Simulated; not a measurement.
# Single-point calculation, with input and output: GeHCl2

System: GeHCl2, multiplicity 2.
Method: wB97M-V/def2-SVP, UKS.

The geometry was optimised with wB97X-V/def2-SVP.

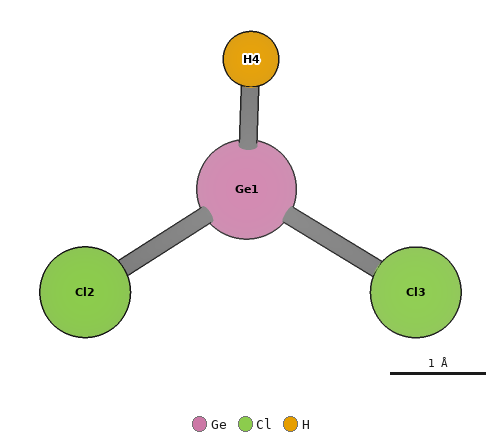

The structure as given in the input (ball-and-stick view, seen on its broad side; atoms are numbered from 1 in the order of the input). Sticks mark near contacts. Bond lengths as drawn: Cl–Ge 2.16 Å and Ge–H 1.55 Å.

### Input
```yaml
crystal:
  periodic: [false, false, false]
  atoms:
    - {symbol: Ge, position_ang: [0.065140, 0.082099, 0.047861]}
    - {symbol: Cl, position_ang: [1.143092, -1.770817, -0.184670]}
    - {symbol: Cl, position_ang: [-1.093547, 0.405414, -1.741626]}
    - {symbol: H, position_ang: [1.113114, 1.222604, 0.136535]}
basis:
  gaussian: {orbitals: def2-SVP}
magnetization: {spin_polarized: true, initial_magnetization: 1}
hamiltonian: {xc: {name: wB97M-V}}
```

Hardware: 1 thread of AMD EPYC (Zen 5), 32 GiB of memory available, shared host.

Launched with:
```bash
dft run input.yaml --threads 1 --pin off --max-ram 3480MiB --events-out events.jsonl --progress --plain --runs-dir runs
```

### Log
```
Functional definition: wB97M-V
  name "wB97M-V"
  parameter omega = 0.3/bohr
  parameter cx = 0.15
  parameter cx01 = 1.007
  parameter cx10 = 0.259
  parameter css00 = 0.443
  parameter css04 = -1.437
  parameter css10 = -4.535
  parameter css20 = -3.390
  parameter css43 = 4.278
  parameter cos00 = 1.000
  parameter cos10 = 1.358
  parameter cos20 = 2.924
  parameter cos21 = -8.812
  parameter cos60 = -1.390
  parameter cos61 = 9.142
  parameter b = 6.0
  parameter c = 0.01
  gx(w, u) = 1 - cx + cx01*u + cx10*w
  gss(w, u) = css00 + css04*u^4 + css10*w + css20*w^2 + css43*w^4*u^3
  gos(w, u) = cos00 + cos10*w + (cos20 + cos21*u)*w^2 + (cos60 + cos61*u)*w^6
  exchange = spin_sum(e_x_unif_sr(omega)*gx(b97_w, b97_u_x)) + cx*exact_x_sr(omega) + exact_x_lr(omega)
  correlation = spin_sum(e_c_pw_mod_same_spin*gss(b97_w, b97_u_same))
      + integral(e_c_pw_mod_opposite_spin*gos(b97_w_opposite, b97_u_opposite)) + vv10(b, c)
683 factors; integrals over basis functions are off by at most 1.5e-3 eV
163 factors; integrals over basis functions are off by at most 7.5e-6 eV
mean field evaluation 1: about -81560.6619 eV, gradient 1.4e1 eV
mean field evaluation 2: about -81561.0788 eV, gradient 1.4e1 eV
mean field evaluation 4: about -81561.7595 eV, gradient 5.4e-1 eV
mean field evaluation 8: about -81561.7837 eV, gradient 6.6e-2 eV
mean field evaluation 16: about -81561.7839 eV, gradient 1.0e-4 eV
mean field -81561.78386657 eV, -2997.3402725338 hartree, gradient 9.9e-6 eV, S^2 0.752547; 0 other end points of the search recorded, 0 dependent functions left out
reference -81561.78389598 eV, -2997.3402736146 hartree; 34, 33 occupied and 39, 40 virtual orbitals, 683 factors
Total energy: -81561.78389598 eV, -2997.3402736146 hartree
```

### Results in brief

- outcome: converged
- total energy: −2997.340274 hartree
- basis functions: 73
- ⟨S²⟩: 0.753
- SCF solution under orbital rotations: stable
- wall time: 4.5 s
- peak memory: 0.34 GiB
